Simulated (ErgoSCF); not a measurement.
# AgOH (SMILES [OH][Ag]), step by step

Aim: a single-point energy (singlet AgOH, BHandH/3-21G), then the energy (doublet OH, UBHandH/3-21G), then a single-point energy (doublet Ag, UBHandH/3-21G), then a single-point energy (doublet OH, UBHandH/3-21G), then the energy (doublet Ag, UBHandH/3-21G) of AgHO and its partners. 

Program for the calculation: ErgoSCF 3.8.

13 further runs of the same task are left out: 10 that didn't finish, 3 set aside as unsound or not needed.

**1. The structure to begin with**

AgOH has 3 atoms, charge 0, and is taken as a singlet. SMILES: `[OH][Ag]`. The shape comes from GFN2-xTB, which is rough for such elements, and wasn't checked as a minimum.

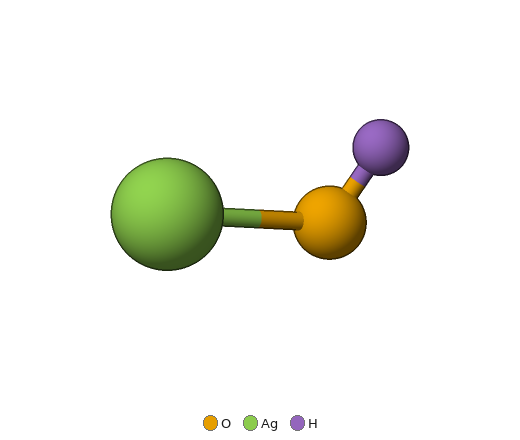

Viewed from a chosen angle; oxygen amber, silver green, hydrogen purple.

**2. The energy at BHandH/3-21G (run 1)**

File input.ego:

```
# AgHO, BHandH
set_nthreads("env")
basis = "3-21G"
scf.output_mulliken_pop = 1
scf.max_no_of_diis_matrices = 6
tmpdir = "."
scf.max_number_of_iterations = 80
molecule_inline
O  -0.70874178 -0.72123287 -0.54919221
Ag 2.46125489 -0.01196197 1.37783711
H  -1.75251311 0.73319484 -0.82864491
EOF
run "BHandH"
```

The run is started by

```bash
$ ergo input.ego
```

What it wrote:

```text
[...]
INDF Weighted mixed functional:
[...]
INSC Energy   1 =      -3963.28396962736
[...]
INDE PURIFICATION CONVERGED after 46 iterations
[...]
INDE PURIFICATION CONVERGED after 45 iterations
[...]
INDE PURIFICATION CONVERGED after 36 iterations
[...]
INDE PURIFICATION CONVERGED after 36 iterations
[...]
INDE E(LUMO) - E(HOMO) <=          0.21874125567 =          5.95225282446 eV
[...]
INSC Energy  24 =      -5247.25430524745  ( diff     -0.000000000020918 )
[...]
RESC CONVERGED after  24 iterations.
RESC FINAL ENERGY:      -5247.25430524745
[...]
INSC SCF: dipole_moment_x [atomic units] =       1.32960597
INSC SCF: dipole_moment_y [atomic units] =       0.73374778
INSC SCF: dipole_moment_z [atomic units] =       0.90003125
[...]
```

It took 11 s on 1 thread of AMD EPYC 7B13 (Zen 3), shared host; peak memory 0.26 GiB.

**3. OH (run 2)**

File run.inp:

```
# HO, BHandH
set_nthreads("env")
molecule_inline
O   -0.70874178  -0.72123287  -0.54919221
H   -1.75251311   0.73319484  -0.82864491
EOF
tmpdir = "."
scf.max_number_of_iterations = 100
charge = 0
spin_polarization = 1
basis = "3-21G"
scf.output_mulliken_pop = 1
run "BHandH"
```

The run is started by

```bash
$ ergo run.inp
```

What it wrote:

```text
[...]
INDF Weighted mixed functional:
[...]
INSC Energy   1 =        -49.03676641767
[...]
INDE PURIFICATION CONVERGED after 22 iterations
[...]
INDE PURIFICATION CONVERGED after 82 iterations
[...]
INDE PURIFICATION CONVERGED after 28 iterations
[...]
INDE E(LUMO) - E(HOMO) <=          0.40344363580 =         10.97826065472 eV
[...]
INSC Energy  10 =        -74.84747302852  ( diff     -0.000000000010090 )
[...]
RESC CONVERGED after  10 iterations.
RESC FINAL ENERGY:        -74.84747302852
RESC FINAL <S2> =          0.75140237742
[...]
INSC SCF: dipole_moment_x [atomic units] =      -0.43894763
INSC SCF: dipole_moment_y [atomic units] =       0.61164528
INSC SCF: dipole_moment_z [atomic units] =      -0.11752149
[...]
```

Wall time 1 s (1 thread of AMD EPYC 7B13 (Zen 3), shared host); peak memory 0.26 GiB.

**4. The Ag atom, same level (run 3)**

File job.ego:

```
# Ag, BHandH
set_nthreads("env")
molecule_inline
Ag     2.46125489    -0.01196197     1.37783711
EOF
tmpdir = "."
basis = "3-21G"
scf.output_mulliken_pop = 1
scf.max_number_of_iterations = 100
spin_polarization = 1
run "BHandH"
```

Run the same way, it converges to -5172.31012 Eh (log not shown).

**5. OH among ghost functions at the same level (run 4)**

File ergo.in:

```
# BHandH on AgHO
set_nthreads("env")
scf.output_mulliken_pop = 1
basis = "3-21G"
tmpdir = "."
spin_polarization = 1
scf.max_number_of_iterations = 100
molecule_inline
O  -0.70874178 -0.72123287 -0.54919221
H  -1.75251311 0.73319484 -0.82864491
EOF
ghost_inline
Ag     2.46125489    -0.01196197     1.37783711
EOF
ghost_basis = "3-21G"
run "BHandH"
```

The run is started by

```bash
$ ergo < ergo.in
```

What it wrote:

```text
[...]
INDF Weighted mixed functional:
[...]
INSC Energy   1 =        436.97164170969
[...]
INDE PURIFICATION CONVERGED after 32 iterations
[...]
INDE PURIFICATION CONVERGED after 46 iterations
[...]
INDE PURIFICATION CONVERGED after 40 iterations
[...]
INDE E(LUMO) - E(HOMO) <=          0.36312066355 =          9.88101667697 eV
[...]
INSC Energy  18 =        -74.86300661141  ( diff     -0.000000000002544 )
[...]
RESC CONVERGED after  18 iterations.
RESC FINAL ENERGY:        -74.86300661141
RESC FINAL <S2> =          0.75173024571
[...]
INSC SCF: dipole_moment_x [atomic units] =      -0.57033292
INSC SCF: dipole_moment_y [atomic units] =       0.62068922
INSC SCF: dipole_moment_z [atomic units] =      -0.18930564
ERMA Exception (char*) caught in es_run: 'Error in get_mulliken_charges: all basis functions are not centered on atoms.'
```

Standard output:

```text
Exception (char*) caught in es_run: 'Error in get_mulliken_charges: all basis functions are not centered on atoms.'
Inline main molecule with 2 atoms.
Inline ghost molecule with 1 atoms.
Releasing old simple primitive list
```

Wall time 12 s (1 thread of AMD EPYC 7B13 (Zen 3), shared host); peak memory 0.26 GiB.

**6. Ag among ghost functions, same level (run 5)**

File job.ego:

```
set_nthreads(1)
molecule_inline
Ag     2.46125489    -0.01196197     1.37783711
EOF
ghost_inline
O   -0.70874178  -0.72123287  -0.54919221
H   -1.75251311   0.73319484  -0.82864491
EOF
ghost_basis = "3-21G"
tmpdir = "."
basis = "3-21G"
scf.max_number_of_iterations = 100
scf.output_mulliken_pop = 1
spin_polarization = 1
run "BHandH"
```

The run is started by

```bash
$ ergo < job.ego
```

What it wrote:

```text
[...]
INDF Weighted mixed functional:
[...]
INSC Energy   1 =      -3343.59879580700
[...]
INDE PURIFICATION CONVERGED after 77 iterations
[...]
INDE PURIFICATION CONVERGED after 26 iterations
[...]
INDE PURIFICATION CONVERGED after 42 iterations
[...]
INDE E(LUMO) - E(HOMO) <=          0.36321370761 =          9.88354853473 eV
[...]
INSC Energy  16 =      -5172.31771277646  ( diff     -0.000000000111868 )
[...]
RESC CONVERGED after  16 iterations.
RESC FINAL ENERGY:      -5172.31771277646
RESC FINAL <S2> =          0.75014294773
[...]
INSC SCF: dipole_moment_x [atomic units] =       0.02117853
INSC SCF: dipole_moment_y [atomic units] =       0.00144825
INSC SCF: dipole_moment_z [atomic units] =       0.01217994
ERMA Exception (char*) caught in es_run: 'Error in get_mulliken_charges: all basis functions are not centered on atoms.'
```

The script printed:

```text
Exception (char*) caught in es_run: 'Error in get_mulliken_charges: all basis functions are not centered on atoms.'
Inline main molecule with 1 atoms.
Inline ghost molecule with 2 atoms.
Releasing old simple primitive list
```

Wall time 11 s (1 thread of AMD EPYC 7B13 (Zen 3), shared host); peak memory 0.26 GiB.

**7. What came out**

| quantity | value |
| --- | --- |
| molecule: total energy | -5247.25431 Eh |
| molecule: dipole moment | 4.49 D |
| OH: total energy | -74.84747 Eh |
| OH: dipole moment | 1.94 D |
| OH: ⟨S²⟩ | 0.751 |
| Ag atom: total energy | -5172.31012 Eh |
| Ag atom: dipole moment | 0.00 D |
| Ag atom: ⟨S²⟩ | 0.750 |
| OH among ghost functions: total energy | -74.86301 Eh |
| OH among ghost functions: dipole moment | 2.20 D |
| OH among ghost functions: ⟨S²⟩ | 0.752 |
| Ag among ghost functions: total energy | -5172.31771 Eh |
| Ag among ghost functions: dipole moment | 0.06 D |
| Ag among ghost functions: ⟨S²⟩ | 0.750 |
| interaction energy of the rigid parts OH and Ag (parts in their own basis; closest atoms 2.00 Å apart) | -2.632 eV |
| interaction energy of the rigid parts OH and Ag (parts in the whole basis, counterpoise; closest atoms 2.00 Å apart) | -2.002 eV |

The interaction energy of the rigid parts OH and Ag (parts in their own basis; closest atoms 2.00 Å apart) is −2.63 eV (−254 kJ/mol): the parts attract. Without counterpoise this holds the superposition error of the basis. The interaction energy of the rigid parts OH and Ag (parts in the whole basis, counterpoise; closest atoms 2.00 Å apart) is −2.00 eV (−46 kcal/mol): the parts attract. The basis-set superposition error is 60.7 kJ/mol. Mulliken charges (molecule) run from -0.66 on O1 to +0.33 on H3. Relativity is left out (molecule) although the molecule holds a heavy atom. Relativity is left out (Ag atom) although the molecule holds a heavy atom.
